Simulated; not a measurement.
# Geometry relaxation, with input and output: BeSe (part 1 of 2)

System: BeSe (slab, 4 atoms in the cell).
Method: DFT PBE+D3(BJ), scalar-relativistic, plane waves, PAW, no spin polarisation.

The input holds or restrains some coordinates. Forces given for the steps count only the free coordinates. Figures and captions count atoms from 1; the log counts them from 0 in places.

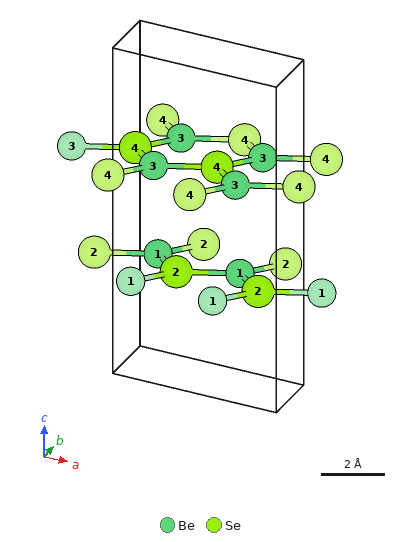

Figure 1. The starting structure (ball-and-stick view of the 2 × 1 repeat of the cell, with the vacuum cut short, seen slightly off an axis; neighbours outside the cell are drawn fainter; atoms are numbered from 1 in the order of the input). An atom can appear more than once, as a periodic image.

**Input**
```yaml
crystal:
  lattice:
    - [3.6515728059, 0.0, 0.0]
    - [-1.8257864029, 3.1623548137, 0.0]
    - [0.0, 0.0, 17.5014501158]
  atoms:
    - { symbol: Be, position: [0.3333333333, 0.6666666667, 0.2613797423] }
    - { symbol: Se, position: [0.6666666667, 0.3333333333, 0.2571215511] }
    - { symbol: Be, position: [0.5, 1.0, 0.4695914673] }
    - { symbol: Se, position: [0.1666666667, 1.3333333333, 0.4738537363] }
basis:
  ecutwfc: 420
kpoints:
  mp_grid: { grid: [9, 9, 1] }
hamiltonian:
  xc: pbe
  dispersion: d3bj
scf:
  occupations: { method: gaussian, width: 0.05 }
output:
  forces: true
  eigenvalues: true
relax:
  adjacent_minimum: "off"
  f_tol: 0.003
  max_steps: 20
  constraints: [{ site: 1 }, { sites: [0, 2, 3], fix: xy }]
efield:
  axis: 3
  dipole_correction: true
  ramp_width: 0.04
```

Launch command:
```bash
dft run input.yaml --threads 1 --pin off --max-ram 3072MiB --backend cpu --events-out ev --progress --plain --runs-dir out
```

**Log**
```
Engine: dft, aarch64-unknown-linux-gnu
Pseudopotentials: kind: paw
Pseudopotential: Be, paw, valence charge 2, recommended cutoff 420 eV (normal), Be.paw
Pseudopotential: Se, paw, valence charge 16, recommended cutoff 420 eV (normal), Se.paw
Functional definition: PBE
  parameter kappa = 0.804
  parameter beta = 0.06672455060314922
  exchange = pbe_x(kappa = kappa, mu = beta*pi^2/3)
  correlation = pbe_c(beta = beta)
Crystal: 4 atoms, lattice volume = 202.099 Å³
Basis set: ecut = 420 eV, 3911 PW (Γ), exchange–correlation on 50×50×240 points (8 copies of the dense FFT grid, shifted against one another)
Bands: 22, of which v1, the nominal top of the filled ones, is band 18 counted from 1 (17 counted from 0)
Symmetry: 2 space group operations
k-points: 25 of 81 (time reversal used)
Non-local potential: Be, projectors of the file, l = 0: 2, l = 1: 2, l = 2: 1
Non-local potential: Se, projectors of the file, l = 0: 2, l = 1: 2, l = 2: 3, l = 3: 1
PAW form: soft (Blöchl's): semilocal exchange-correlation on the pseudo side does not see the compensation charge
PAW one-centre angular grid: Be, 110 points (default); XC on 64 Gauss nodes
PAW one-centre angular grid: Se, 590 points (default); XC on 64 Gauss nodes
Initial density: superposition of atomic densities (neutral atoms: chi_scale 0, normalization atom), corrected by the library's trained network
Initial wavefunctions: pseudopotential atomic-orbital guess
Functional: x = pbe(κ = 0.804, μ = 0.2195149727645171), c = pbe(β = 0.06672455060314922)
SCF iter   1: F=—  HF=-11126.701091 eV  |F-HF|=—  |Δ(HF+E_count)|=         —  Δρ=1.00e-3  dr2=5.98e-3  ethr=1.77e-3  p=-0.000 e·Å  D=-2.75e-5 V/Å  ΔV_dip=0.00 eV  dr2_dipole=2.52e-8  V_vac-E_F(+/−)=4.25/4.24 eV  ⟨swp⟩=8.3  Hψ=3020  notcnv=0
efield: sawtooth ramp at fractional position 0.8455 (placed from the atoms, in the widest stretch of the axis that holds none; the zero of the levels goes with the place), width 0.0400; the density the first Hamiltonian is built on has a dipole p = -0.000 e·Å; the dipole correction subtracts the counter field D = -2.75e-5 V/Å, which shifts the + side's vacuum level by +0.00 eV against the − side's; the planar-averaged density in the ramp window peaks in size at 1.0e-4 e/Å³
preconditioner: auto → Resta (q_TF=auto, 2.047 Å⁻¹)  ε∞=2.1  [insulator: Δε(μ)=3.011 eV  Ē_g=9.798 eV  σ=0.050 eV  W_gap=1.00  n_scr=28 (ndim 8)  ℏωp=10.4 eV  f_vac=0.567  D(μ)=0.00/eV (n_scr^D=0)  ε∞_Penn≈2.1  vacuum switching on, ρ_ref=7.0e-3 e/Å³]
SCF iter   2: F=—  HF=-11126.699379 eV  |F-HF|=—  |Δ(HF+E_count)|=   1.71e-3  Δρ=7.11e-4  dr2=2.27e-3  ethr=1.66e-5  p=0.000 e·Å  D=3.42e-5 V/Å  ΔV_dip=-0.00 eV  dr2_dipole=2.48e-8  V_vac-E_F(+/−)=4.39/4.39 eV  ⟨swp⟩=2.0  Hψ=945  notcnv=0
SCF iter   3: F=—  HF=-11126.699236 eV  |F-HF|=—  |Δ(HF+E_count)|=   1.43e-4  Δρ=4.93e-4  dr2=8.90e-4  ethr=6.30e-6  p=-0.000 e·Å  D=-1.14e-4 V/Å  ΔV_dip=0.00 eV  dr2_dipole=1.14e-7  V_vac-E_F(+/−)=4.51/4.51 eV  ⟨swp⟩=2.0  Hψ=847  notcnv=0
SCF iter   4: F=—  HF=-11126.698946 eV  |F-HF|=—  |Δ(HF+E_count)|=   2.90e-4  Δρ=1.57e-4  dr2=6.19e-5  ethr=2.47e-6  p=-0.000 e·Å  D=-1.66e-5 V/Å  ΔV_dip=0.00 eV  dr2_dipole=8.60e-11  V_vac-E_F(+/−)=4.52/4.52 eV  ⟨swp⟩=2.0  Hψ=702  notcnv=0
SCF iter   5: F=—  HF=-11126.698927 eV  |F-HF|=—  |Δ(HF+E_count)|=   1.88e-5  Δρ=2.80e-5  dr2=4.59e-6  ethr=1.72e-7  p=-0.000 e·Å  D=-2.91e-5 V/Å  ΔV_dip=0.00 eV  dr2_dipole=2.49e-9  V_vac-E_F(+/−)=4.53/4.53 eV  ⟨swp⟩=2.0  Hψ=750  notcnv=0
iter 6 did not close the SCF: its close was put off until two iterations running show no level that it waits for move by more than its bar (scf_convergence_deferred on its scf_iter line)
SCF iter   6: F=-11126.698928 eV  HF=-11126.698928 eV  |F-HF|=5.69e-7  |Δ(HF+E_count)|=   9.14e-8  Δρ=7.12e-6  dr2=1.42e-7  ethr=6.25e-10  p=-0.000 e·Å  D=-8.85e-6 V/Å  ΔV_dip=0.00 eV  dr2_dipole=3.43e-10  V_vac-E_F(+/−)=4.54/4.54 eV  ⟨swp⟩=6.0  Hψ=2819  notcnv=0
iter 7 did not close the SCF: its close was put off until two iterations running show no level that it waits for move by more than its bar (scf_convergence_deferred on its scf_iter line)
SCF iter   7: F=-11126.698928 eV  HF=-11126.698928 eV  |F-HF|=8.73e-9  |Δ(HF+E_count)|=   6.16e-7  Δρ=4.05e-6  dr2=4.77e-8  ethr=3.96e-10  p=-0.000 e·Å  D=-1.89e-5 V/Å  ΔV_dip=0.00 eV  dr2_dipole=2.43e-10  V_vac-E_F(+/−)=4.54/4.54 eV  ⟨swp⟩=3.8  Hψ=2225  notcnv=0
iter 8 did not close the SCF: its close was put off until two iterations running show no level that it waits for move by more than its bar (scf_convergence_deferred on its scf_iter line)
SCF iter   8: F=-11126.698928 eV  HF=-11126.698928 eV  |F-HF|=2.53e-9  |Δ(HF+E_count)|=   1.04e-8  Δρ=9.47e-7  dr2=2.78e-9  ethr=1.33e-10  p=-0.000 e·Å  D=-1.24e-5 V/Å  ΔV_dip=0.00 eV  dr2_dipole=4.45e-11  V_vac-E_F(+/−)=4.54/4.54 eV  ⟨swp⟩=2.6  Hψ=1947  notcnv=0
SCF iter   9: F=-11126.698928 eV  HF=-11126.698928 eV  |F-HF|=1.64e-10  |Δ(HF+E_count)|=   3.59e-9  Δρ=2.23e-7  dr2=2.63e-10  ethr=7.73e-12  p=-0.000 e·Å  D=-1.66e-5 V/Å  ΔV_dip=0.00 eV  dr2_dipole=5.47e-11  V_vac-E_F(+/−)=4.54/4.54 eV  ⟨swp⟩=1.4  Hψ=1427  notcnv=0
SCF 1 converged in 9 iterations: F = -11126.698928 eV  dr2 = 2.63e-10
  greatest PAW one-centre occupation: 1.000 electrons in one spin orbital (limit 2), on the Se atom at site 1 (counted from 0), in its partial waves of l = 2
relax step   1: F+E_penalty+E_count = -11126.69892815 eV  Δ(F+E_penalty+E_count) = +0.000e0 eV  max|allowed force component| = 3.568e-2 eV/Å  Δτ_max = 0.0000 Å  (9 SCF iters, dr2 threshold 2.25e-7 eV, accepted)
Initial density: handed on by an earlier stage of this run
Initial wavefunctions: those handed on with the density
iter 1 solved again at ethr=2.38e-4 eV; its pass at ethr=3.10e-3 eV (dr2=8.55e-2 eV) is discarded
SCF iter   1: F=—  HF=-11126.709453 eV  |F-HF|=—  |Δ(HF+E_count)|=         —  Δρ=5.86e-3  dr2=9.03e-2  ethr=2.38e-4  p=-0.000 e·Å  D=-2.01e-5 V/Å  ΔV_dip=0.00 eV  dr2_dipole=3.26e-3  V_vac-E_F(+/−)=4.59/4.59 eV  ⟨swp⟩=1.3  Hψ=2872  notcnv=0
efield: sawtooth ramp at fractional position 0.8455 (handed on by an earlier solve), width 0.0400; the density the first Hamiltonian is built on has a dipole p = -0.000 e·Å; the dipole correction subtracts the counter field D = -2.01e-5 V/Å, which shifts the + side's vacuum level by +0.00 eV against the − side's; the planar-averaged density in the ramp window peaks in size at 1.7e-5 e/Å³
preconditioner: auto → Resta (q_TF=auto, 2.047 Å⁻¹)  ε∞=2.1  [insulator: Δε(μ)=2.739 eV  Ē_g=9.850 eV  σ=0.050 eV  W_gap=1.00  n_scr=28 (ndim 8)  ℏωp=10.4 eV  f_vac=0.580  D(μ)=0.00/eV (n_scr^D=0)  ε∞_Penn≈2.1  vacuum switching on, ρ_ref=7.0e-3 e/Å³]
SCF iter   2: F=—  HF=-11126.701210 eV  |F-HF|=—  |Δ(HF+E_count)|=   8.24e-3  Δρ=2.78e-3  dr2=1.17e-2  ethr=2.38e-4  p=0.020 e·Å  D=1.77e-2 V/Å  ΔV_dip=-0.31 eV  dr2_dipole=6.29e-4  V_vac-E_F(+/−)=4.33/4.64 eV  ⟨swp⟩=2.7  Hψ=910  notcnv=0
SCF iter   3: F=—  HF=-11126.703630 eV  |F-HF|=—  |Δ(HF+E_count)|=   2.42e-3  Δρ=1.13e-3  dr2=2.24e-3  ethr=3.25e-5  p=0.005 e·Å  D=4.90e-3 V/Å  ΔV_dip=-0.09 eV  dr2_dipole=6.58e-6  V_vac-E_F(+/−)=4.49/4.58 eV  ⟨swp⟩=2.1  Hψ=735  notcnv=0
SCF iter   4: F=—  HF=-11126.704581 eV  |F-HF|=—  |Δ(HF+E_count)|=   9.51e-4  Δρ=1.69e-4  dr2=1.19e-4  ethr=6.23e-6  p=0.004 e·Å  D=3.63e-3 V/Å  ΔV_dip=-0.06 eV  dr2_dipole=3.22e-5  V_vac-E_F(+/−)=4.53/4.60 eV  ⟨swp⟩=2.0  Hψ=785  notcnv=0
SCF iter   5: F=—  HF=-11126.704596 eV  |F-HF|=—  |Δ(HF+E_count)|=   1.44e-5  Δρ=6.01e-5  dr2=1.95e-5  ethr=3.29e-7  p=0.002 e·Å  D=1.35e-3 V/Å  ΔV_dip=-0.02 eV  dr2_dipole=8.05e-7  V_vac-E_F(+/−)=4.55/4.58 eV  ⟨swp⟩=2.2  Hψ=788  notcnv=0
SCF iter   6: F=—  HF=-11126.704627 eV  |F-HF|=—  |Δ(HF+E_count)|=   3.14e-5  Δρ=1.56e-5  dr2=8.52e-7  ethr=5.42e-8  p=0.002 e·Å  D=1.42e-3 V/Å  ΔV_dip=-0.02 eV  dr2_dipole=7.81e-9  V_vac-E_F(+/−)=4.56/4.58 eV  ⟨swp⟩=2.0  Hψ=708  notcnv=0
SCF iter   7: F=-11126.704628 eV  HF=-11126.704628 eV  |F-HF|=1.08e-8  |Δ(HF+E_count)|=   8.39e-7  Δρ=3.28e-6  dr2=3.56e-8  ethr=2.21e-10  p=0.002 e·Å  D=1.40e-3 V/Å  ΔV_dip=-0.02 eV  dr2_dipole=1.12e-9  V_vac-E_F(+/−)=4.56/4.58 eV  ⟨swp⟩=4.2  Hψ=2520  notcnv=0
SCF 2 converged in 7 iterations: F = -11126.704628 eV  dr2 = 3.56e-8
  greatest PAW one-centre occupation: 1.000 electrons in one spin orbital (limit 2), on the Se atom at site 3 (counted from 0), in its partial waves of l = 2
relax step   2: F+E_penalty+E_count = -11126.70462774 eV  Δ(F+E_penalty+E_count) = -5.700e-3 eV  max|allowed force component| = 3.594e-2 eV/Å  Δτ_max = 0.1939 Å  (7 SCF iters, dr2 threshold 7.95e-8 eV, accepted)
SCF iter   1: F=—  HF=-11126.705794 eV  |F-HF|=—  |Δ(HF+E_count)|=         —  Δρ=7.87e-4  dr2=1.08e-3  ethr=7.54e-5  p=0.002 e·Å  D=1.40e-3 V/Å  ΔV_dip=-0.02 eV  dr2_dipole=6.96e-5  V_vac-E_F(+/−)=4.59/4.62 eV  ⟨swp⟩=4.0  Hψ=1489  notcnv=0
efield: sawtooth ramp at fractional position 0.8455 (handed on by an earlier solve), width 0.0400; the density the first Hamiltonian is built on has a dipole p = 0.002 e·Å; the dipole correction subtracts the counter field D = 1.40e-3 V/Å, which shifts the + side's vacuum level by -0.02 eV against the − side's; the planar-averaged density in the ramp window peaks in size at 1.5e-5 e/Å³
preconditioner: auto → Resta (q_TF=auto, 2.047 Å⁻¹)  ε∞=2.1  [insulator: Δε(μ)=2.735 eV  Ē_g=9.843 eV  σ=0.050 eV  W_gap=1.00  n_scr=28 (ndim 8)  ℏωp=10.4 eV  f_vac=0.577  D(μ)=0.00/eV (n_scr^D=0)  ε∞_Penn≈2.1  vacuum switching on, ρ_ref=7.0e-3 e/Å³]
SCF iter   2: F=—  HF=-11126.706030 eV  |F-HF|=—  |Δ(HF+E_count)|=   2.35e-4  Δρ=4.33e-4  dr2=2.77e-4  ethr=3.00e-6  p=-0.001 e·Å  D=-1.25e-3 V/Å  ΔV_dip=0.02 eV  dr2_dipole=5.33e-6  V_vac-E_F(+/−)=4.63/4.61 eV  ⟨swp⟩=2.0  Hψ=903  notcnv=0
SCF iter   3: F=—  HF=-11126.706219 eV  |F-HF|=—  |Δ(HF+E_count)|=   1.90e-4  Δρ=1.26e-4  dr2=6.59e-5  ethr=7.69e-7  p=0.001 e·Å  D=9.13e-4 V/Å  ΔV_dip=-0.02 eV  dr2_dipole=1.48e-5  V_vac-E_F(+/−)=4.62/4.64 eV  ⟨swp⟩=2.0  Hψ=701  notcnv=0
SCF iter   4: F=—  HF=-11126.706245 eV  |F-HF|=—  |Δ(HF+E_count)|=   2.59e-5  Δρ=2.38e-5  dr2=1.27e-6  ethr=1.83e-7  p=-0.000 e·Å  D=-2.98e-5 V/Å  ΔV_dip=0.00 eV  dr2_dipole=2.63e-8  V_vac-E_F(+/−)=4.64/4.64 eV  ⟨swp⟩=2.0  Hψ=701  notcnv=0
SCF iter   5: F=—  HF=-11126.706246 eV  |F-HF|=—  |Δ(HF+E_count)|=   1.21e-6  Δρ=6.36e-6  dr2=1.17e-7  ethr=3.53e-9  p=0.000 e·Å  D=3.69e-5 V/Å  ΔV_dip=-0.00 eV  dr2_dipole=4.25e-10  V_vac-E_F(+/−)=4.64/4.64 eV  ⟨swp⟩=2.0  Hψ=1000  notcnv=0
SCF iter   6: F=-11126.706246 eV  HF=-11126.706246 eV  |F-HF|=7.09e-9  |Δ(HF+E_count)|=   1.30e-8  Δρ=1.71e-6  dr2=5.33e-9  ethr=2.24e-10  p=0.000 e·Å  D=4.25e-5 V/Å  ΔV_dip=-0.00 eV  dr2_dipole=6.77e-11  V_vac-E_F(+/−)=4.64/4.64 eV  ⟨swp⟩=6.8  Hψ=2566  notcnv=0
SCF 3 converged in 6 iterations: F = -11126.706246 eV  dr2 = 5.33e-9
relax step   3: F+E_penalty+E_count = -11126.70624620 eV  Δ(F+E_penalty+E_count) = -1.618e-3 eV  max|allowed force component| = 1.279e-2 eV/Å  Δτ_max = 0.0353 Å  (6 SCF iters, dr2 threshold 8.07e-8 eV, accepted)
SCF iter   1: F=—  HF=-11126.706401 eV  |F-HF|=—  |Δ(HF+E_count)|=         —  Δρ=6.24e-4  dr2=6.82e-4  ethr=1.19e-5  p=0.000 e·Å  D=4.17e-5 V/Å  ΔV_dip=-0.00 eV  dr2_dipole=3.70e-6  V_vac-E_F(+/−)=4.66/4.66 eV  ⟨swp⟩=3.1  Hψ=1481  notcnv=0
efield: sawtooth ramp at fractional position 0.8455 (handed on by an earlier solve), width 0.0400; the density the first Hamiltonian is built on has a dipole p = 0.000 e·Å; the dipole correction subtracts the counter field D = 4.17e-5 V/Å, which shifts the + side's vacuum level by -0.00 eV against the − side's; the planar-averaged density in the ramp window peaks in size at 1.6e-5 e/Å³
preconditioner: auto → Resta (q_TF=auto, 2.047 Å⁻¹)  ε∞=2.1  [insulator: Δε(μ)=2.687 eV  Ē_g=9.841 eV  σ=0.050 eV  W_gap=1.00  n_scr=28 (ndim 8)  ℏωp=10.4 eV  f_vac=0.578  D(μ)=0.00/eV (n_scr^D=0)  ε∞_Penn≈2.1  vacuum switching on, ρ_ref=7.0e-3 e/Å³]
SCF iter   2: F=—  HF=-11126.706512 eV  |F-HF|=—  |Δ(HF+E_count)|=   1.11e-4  Δρ=3.20e-4  dr2=1.46e-4  ethr=1.89e-6  p=0.001 e·Å  D=6.42e-4 V/Å  ΔV_dip=-0.01 eV  dr2_dipole=5.63e-7  V_vac-E_F(+/−)=4.65/4.66 eV  ⟨swp⟩=1.8  Hψ=795  notcnv=0
SCF iter   3: F=—  HF=-11126.706599 eV  |F-HF|=—  |Δ(HF+E_count)|=   8.71e-5  Δρ=9.18e-5  dr2=1.76e-5  ethr=4.06e-7  p=0.000 e·Å  D=1.72e-5 V/Å  ΔV_dip=-0.00 eV  dr2_dipole=5.58e-7  V_vac-E_F(+/−)=4.67/4.67 eV  ⟨swp⟩=2.0  Hψ=692  notcnv=0
SCF iter   4: F=—  HF=-11126.706629 eV  |F-HF|=—  |Δ(HF+E_count)|=   2.99e-5  Δρ=1.48e-5  dr2=9.15e-7  ethr=4.90e-8  p=0.000 e·Å  D=2.61e-4 V/Å  ΔV_dip=-0.00 eV  dr2_dipole=1.73e-7  V_vac-E_F(+/−)=4.67/4.67 eV  ⟨swp⟩=2.0  Hψ=714  notcnv=0
SCF iter   5: F=—  HF=-11126.706630 eV  |F-HF|=—  |Δ(HF+E_count)|=   4.68e-7  Δρ=6.26e-6  dr2=2.66e-7  ethr=2.54e-9  p=0.000 e·Å  D=6.35e-5 V/Å  ΔV_dip=-0.00 eV  dr2_dipole=7.46e-8  V_vac-E_F(+/−)=4.67/4.67 eV  ⟨swp⟩=2.0  Hψ=740  notcnv=0
SCF iter   6: F=-11126.706630 eV  HF=-11126.706630 eV  |F-HF|=9.50e-9  |Δ(HF+E_count)|=   8.81e-9  Δρ=1.92e-6  dr2=6.68e-9  ethr=5.76e-11  p=0.000 e·Å  D=1.39e-4 V/Å  ΔV_dip=-0.00 eV  dr2_dipole=9.11e-11  V_vac-E_F(+/−)=4.67/4.67 eV  ⟨swp⟩=3.7  Hψ=2418  notcnv=0
SCF 4 converged in 6 iterations: F = -11126.706630 eV  dr2 = 6.68e-9
relax step   4: F+E_penalty+E_count = -11126.70662971 eV  Δ(F+E_penalty+E_count) = -3.835e-4 eV  max|allowed force component| = 7.120e-3 eV/Å  Δτ_max = 0.0232 Å  (6 SCF iters, dr2 threshold 2.07e-8 eV, accepted)
```

The PBE+D3(BJ) relaxation behind this (4 atoms in its input) took 1.8 min of wall time on one thread of Arm Neoverse N1, with a peak memory of 0.42 GiB. The host was shared with other jobs. The program was a development build.
